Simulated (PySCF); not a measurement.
# C6H6ClFO: vibronic structure

Aim: compute the vibronic structure of C6H6ClFO (`C=C/C(C)=C(\Cl)C(=O)F`).

Computed with PySCF 2.14.0 and routines of our own; the level stands in each step. Atoms count from 0.

### 1 The starting structure

15 atoms, charge 0, multiplicity 1; geometry from: GFN2-xTB.

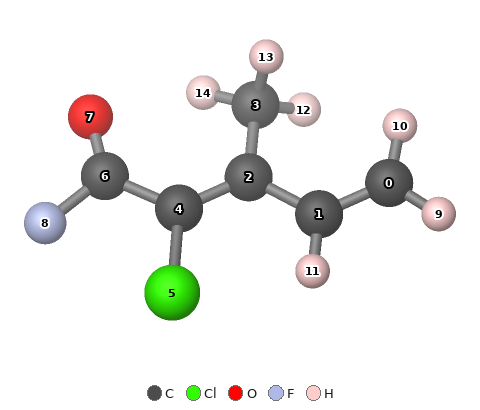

The starting geometry (carbon dark grey, chlorine green, oxygen red, fluorine light blue, hydrogen pink).

### 2 Vibronic structure: TDA HF/def2-SVP

What the job is given:

```
{"job": {"kind": "vib", "xc": "HF", "basis": "def2-SVP", "tda": true}, "charge": 0, "multiplicity": 1}
C      2.161767     1.215891    -0.185776
C      1.499044     0.061788    -0.131426
C      0.061691    -0.085769    -0.264022
C     -0.719921     1.094470    -0.739435
C     -0.533413    -1.271687     0.042858
Cl     0.394370    -2.633612     0.597577
C     -1.965047    -1.527155    -0.044645
O     -2.858119    -0.779658    -0.284362
F     -2.267500    -2.831824     0.195154
H      3.231208     1.241334    -0.067230
H      1.677628     2.167013    -0.327027
H      2.050012    -0.850844     0.044518
H     -0.166764     1.615980    -1.516247
H     -0.875182     1.782730     0.091161
H     -1.694188     0.809334    -1.119562
```

Level: TDA HF/def2-SVP vertical-gradient vibronic structure (displaced harmonic oscillators, Condon), gas phase.

Command:

```
OMP_NUM_THREADS=1 python excited_run.py task.json out
```

The driver reads the jobs from task.json and runs them one after another.

The program printed:

```text
final grid: 62712 points
cycle   1  E = -863.7517056220  dE =  2.185e+00  |g| = 1.007e+00  |ddm| = 4.235e+00
cycle   2  E = -863.8896715122  dE = -1.380e-01  |g| = 7.653e-01  |ddm| = 1.722e+00
cycle   3  E = -864.0041165536  dE = -1.144e-01  |g| = 1.034e-01  |ddm| = 8.333e-01
cycle   4  E = -864.0080708163  dE = -3.954e-03  |g| = 4.385e-02  |ddm| = 1.955e-01
cycle   5  E = -864.0086397527  dE = -5.689e-04  |g| = 1.141e-02  |ddm| = 6.050e-02
cycle   6  E = -864.0087218526  dE = -8.210e-05  |g| = 5.477e-03  |ddm| = 2.547e-02
cycle   7  E = -864.0087408836  dE = -1.903e-05  |g| = 1.705e-03  |ddm| = 1.401e-02
cycle   8  E = -864.0087429088  dE = -2.025e-06  |g| = 6.795e-04  |ddm| = 4.629e-03
cycle   9  E = -864.0087431540  dE = -2.452e-07  |g| = 2.107e-04  |ddm| = 1.589e-03
cycle  10  E = -864.0087431950  dE = -4.108e-08  |g| = 9.106e-05  |ddm| = 6.200e-04
cycle  11  E = -864.0087432008  dE = -5.713e-09  |g| = 2.844e-05  |ddm| = 2.559e-04
cycle  12  E = -864.0087432015  dE = -7.201e-10  |g| = 1.177e-05  |ddm| = 9.456e-05
converged SCF energy = -864.0087432015

Singlet excitations (eV, f): 5.563 (0.9141)  6.295 (0.0118)  7.611 (0.0766)  7.832 (0.0083)  8.069 (0.0023)  8.432 (0.0017)

State S1  5.5634 eV  f = 0.91406  H->L 0.94
  relaxed dipole 5.477 D, largest gradient of the excitation energy 0.0988 Eh/bohr
  mode    cm-1        S   lambda/meV  Raman
   31   1550.5    1.9203     369.2   1.000
   32   1642.6    0.3620      73.7   0.212
    4    111.5    4.8410      66.9   0.013
   25   1276.5    0.2677      42.4   0.094
   23   1055.7    0.2089      27.3   0.050
   33   1794.0    0.1068      23.8   0.074
   30   1461.5    0.1296      23.5   0.060
   12    442.1    0.3997      21.9   0.017
   28   1400.7    0.0959      16.7   0.041
   21   1004.1    0.0934      11.6   0.020
   24   1137.0    0.0752      10.6   0.021
   17    893.9    0.0936      10.4   0.016
  reorganisation energy 0.7437 eV, total S 10.609, 0-0 4.8197 eV
  absorption maximum 5.490 eV, width 0.820 eV

State S2  6.2952 eV  f = 0.01178  H-2->L 0.31, H-3->L 0.31, H-3->L+2 0.10
  relaxed dipole 1.971 D, largest gradient of the excitation energy 0.1616 Eh/bohr
  mode    cm-1        S   lambda/meV  Raman
   33   1794.0    2.2903     509.4   1.000
    2     50.2    5.4560      34.0   0.002
   12    442.1    0.5572      30.5   0.015
   17    893.9    0.1352      15.0   0.015
    9    379.0    0.2718      12.8   0.005
   10    384.4    0.2614      12.5   0.005
    3     86.7    0.9522      10.2   0.001
   13    580.4    0.1033       7.4   0.005
   31   1550.5    0.0325       6.2   0.011
   32   1642.6    0.0205       4.2   0.008
   22   1020.3    0.0280       3.5   0.004
   24   1137.0    0.0235       3.3   0.004
  reorganisation energy 0.6598 eV, total S 10.364, 0-0 5.6354 eV

State S3  7.6112 eV  f = 0.07665  H-1->L 0.88
  relaxed dipole 6.904 D, largest gradient of the excitation energy 0.0842 Eh/bohr
  mode    cm-1        S   lambda/meV  Raman
   32   1642.6    0.8321     169.5   1.000
    4    111.5   10.3392     142.9   0.057
   31   1550.5    0.6553     126.0   0.702
   24   1137.0    0.4643      65.5   0.267
   13    580.4    0.6359      45.8   0.095
    2     50.2    5.8091      36.2   0.007
   21   1004.1    0.2718      33.8   0.122
   30   1461.5    0.0936      17.0   0.089
    8    338.2    0.3858      16.2   0.020
   26   1297.0    0.0976      15.7   0.073
    9    379.0    0.3186      15.0   0.020
   33   1794.0    0.0673      15.0   0.096
  reorganisation energy 0.7758 eV, total S 21.054, 0-0 6.8354 eV

State T1  2.4012 eV  f = 0.00000  H->L 0.83
  relaxed dipole 3.493 D, largest gradient of the excitation energy 0.1057 Eh/bohr
  mode    cm-1        S   lambda/meV  Raman
   31   1550.5    2.0797     399.8   1.000
   32   1642.6    0.8900     181.3   0.480
    4    111.5    7.0507      97.5   0.018
   25   1276.5    0.3608      57.1   0.118
   28   1400.7    0.1947      33.8   0.076
   23   1055.7    0.2449      32.1   0.055
   21   1004.1    0.1250      15.6   0.025
    9    379.0    0.3151      14.8   0.009
   30   1461.5    0.0645      11.7   0.028
   12    442.1    0.1970      10.8   0.008
    5    191.4    0.3656       8.7   0.003
   20    995.4    0.0550       6.8   0.011
  reorganisation energy 0.9060 eV, total S 13.415, 0-0 1.4952 eV
```

Wall time 30 s (1 thread of Arm Neoverse V1, shared host); peak memory 0.7 GiB.

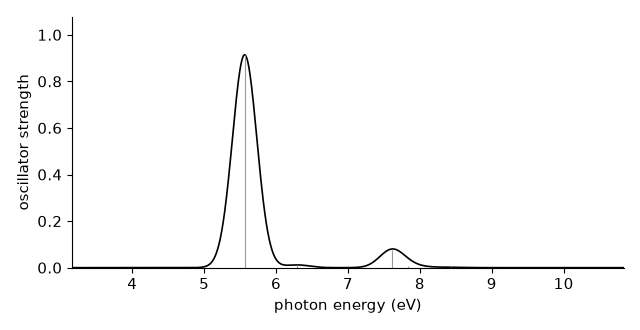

Absorption lines of the singlets. Lines are broadened to a width of 0.40 eV (Gaussian).

### 3 Vibronic structure: TDA BP86/def2-SVP

The job, as its differences from that of step 2:

```diff
@@ -1,2 +1,2 @@
-{"job": {"kind": "vib", "xc": "HF", "basis": "def2-SVP", "tda": true}, "charge": 0, "multiplicity": 1}
+{"job": {"kind": "vib", "xc": "BP86", "basis": "def2-SVP", "tda": true, "temperature": 400, "fwhm_ev": 0.01, "nbright": 1}, "charge": 0, "multiplicity": 1}
 C      2.161767     1.215891    -0.185776
```

Level: TDA BP86/def2-SVP vertical-gradient vibronic structure (displaced harmonic oscillators, Condon), gas phase.

The program printed:

```text
final grid: 62712 points
cycle   1  E = -866.8660963628  dE =  1.211e+00  |g| = 1.027e+00  |ddm| = 4.648e+00
cycle   2  E = -865.4816730674  dE =  1.384e+00  |g| = 2.733e+00  |ddm| = 3.654e+00
cycle   3  E = -867.0140776148  dE = -1.532e+00  |g| = 5.625e-01  |ddm| = 3.077e+00
cycle   4  E = -867.0739379035  dE = -5.986e-02  |g| = 1.977e-01  |ddm| = 7.359e-01
cycle   5  E = -867.0791968533  dE = -5.259e-03  |g| = 8.278e-02  |ddm| = 2.314e-01
cycle   6  E = -867.0805317660  dE = -1.335e-03  |g| = 3.723e-02  |ddm| = 1.251e-01
cycle   7  E = -867.0808855929  dE = -3.538e-04  |g| = 1.068e-02  |ddm| = 4.877e-02
cycle   8  E = -867.0809141623  dE = -2.857e-05  |g| = 4.211e-03  |ddm| = 1.835e-02
cycle   9  E = -867.0809193597  dE = -5.197e-06  |g| = 1.261e-03  |ddm| = 6.644e-03
cycle  10  E = -867.0809197781  dE = -4.184e-07  |g| = 6.937e-04  |ddm| = 1.924e-03
cycle  11  E = -867.0809198938  dE = -1.157e-07  |g| = 3.077e-04  |ddm| = 1.134e-03
cycle  12  E = -867.0809199173  dE = -2.351e-08  |g| = 5.456e-05  |ddm| = 4.069e-04
cycle  13  E = -867.0809199180  dE = -6.703e-10  |g| = 2.713e-05  |ddm| = 8.687e-05
converged SCF energy = -867.0809199180

Singlet excitations (eV, f): 3.708 (0.0018)  4.354 (0.3351)  4.671 (0.0420)  5.133 (0.1719)  5.747 (0.0143)  6.082 (0.1366)

State S1  3.7081 eV  f = 0.00178  H-1->L 0.98
  relaxed dipole 0.792 D, largest gradient of the excitation energy 0.1325 Eh/bohr
  mode    cm-1        S   lambda/meV  Raman
   33   1794.0    0.8684     193.2   1.000
    2     50.2   18.1531     113.0   0.016
   31   1550.5    0.4482      86.2   0.386
   24   1137.0    0.4642      65.4   0.215
   15    681.3    0.3081      26.0   0.051
   25   1276.5    0.1527      24.2   0.089
    4    111.5    1.6830      23.3   0.007
   32   1642.6    0.0993      20.2   0.096
   10    384.4    0.3159      15.1   0.017
   13    580.4    0.1904      13.7   0.023
    6    235.6    0.3783      11.1   0.008
   19    925.0    0.0740       8.5   0.023
  reorganisation energy 0.6402 eV, total S 23.924, 0-0 3.0680 eV

State S2  4.3541 eV  f = 0.33507  H->L 0.71, H-2->L 0.17
  relaxed dipole 3.837 D, largest gradient of the excitation energy 0.0624 Eh/bohr
  mode    cm-1        S   lambda/meV  Raman
   24   1137.0    0.2677      37.7   1.000
   15    681.3    0.3464      29.3   0.465
    8    338.2    0.5751      24.1   0.190
   33   1794.0    0.0987      21.9   0.918
   31   1550.5    0.1136      21.8   0.789
   19    925.0    0.1301      14.9   0.322
   17    893.9    0.1233      13.7   0.285
   25   1276.5    0.0824      13.0   0.388
    2     50.2    1.9254      12.0   0.014
    3     86.7    1.0748      11.6   0.023
    5    191.4    0.4525      10.7   0.048
   10    384.4    0.2160      10.3   0.092
  reorganisation energy 0.2721 eV, total S 6.098, 0-0 4.0820 eV
  absorption maximum 4.294 eV, width 0.432 eV

State T1  2.4681 eV  f = 0.00000  H->L 0.98
  relaxed dipole 3.751 D, largest gradient of the excitation energy 0.0776 Eh/bohr
  mode    cm-1        S   lambda/meV  Raman
   31   1550.5    1.0945     210.4   1.000
    4    111.5    3.9478      54.6   0.019
   32   1642.6    0.2568      52.3   0.263
   25   1276.5    0.2095      33.2   0.130
   28   1400.7    0.0790      13.7   0.059
   23   1055.7    0.1034      13.5   0.044
   30   1461.5    0.0648      11.7   0.053
   12    442.1    0.2123      11.6   0.016
   33   1794.0    0.0394       8.8   0.048
   21   1004.1    0.0522       6.5   0.020
    5    191.4    0.2668       6.3   0.004
    2     50.2    1.0012       6.2   0.001
  reorganisation energy 0.4672 eV, total S 8.104, 0-0 2.0009 eV
  absorption maximum 2.453 eV, width 0.640 eV
```

Wall time 40 s (1 thread of Arm Neoverse V1, shared host); peak memory 0.73 GiB.

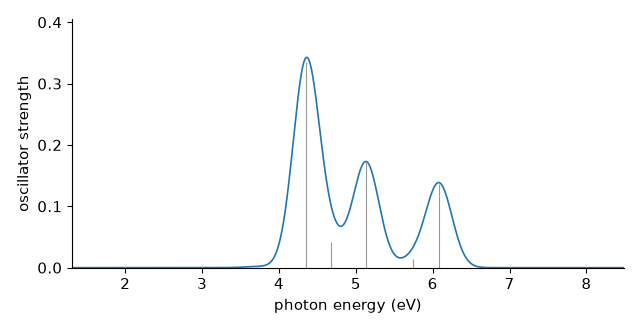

Absorption lines of the singlets. Lines are broadened to a width of 0.40 eV (Gaussian).

### 4 Results

```
                                                                                   quantity                      value
  S1: vertical, reorganisation, 0-0, total S (step 2, TDA HF/def2-SVP, modes from GFN2-xTB)  5.56, 0.74, 4.82 eV; 10.6
  S2: vertical, reorganisation, 0-0, total S (step 2, TDA HF/def2-SVP, modes from GFN2-xTB)  6.30, 0.66, 5.64 eV; 10.4
  S3: vertical, reorganisation, 0-0, total S (step 2, TDA HF/def2-SVP, modes from GFN2-xTB)  7.61, 0.78, 6.84 eV; 21.1
S1: vertical, reorganisation, 0-0, total S (step 3, TDA BP86/def2-SVP, modes from GFN2-xTB)  3.71, 0.64, 3.07 eV; 23.9
S2: vertical, reorganisation, 0-0, total S (step 3, TDA BP86/def2-SVP, modes from GFN2-xTB)   4.35, 0.27, 4.08 eV; 6.1
T1: vertical, reorganisation, 0-0, total S (step 3, TDA BP86/def2-SVP, modes from GFN2-xTB)   2.47, 0.47, 2.00 eV; 8.1
```

**Reading.** In steps 2, 3 the harmonic model is doubtful. Where the total S runs above about 15, the geometry moves far on excitation and the harmonic model is stretched, so its 0-0 value is in doubt. The vibronic model keeps the ground-state modes (from xTB) and shifts them along the gradient alone, so it can miss much of the relaxation that a full optimisation finds.
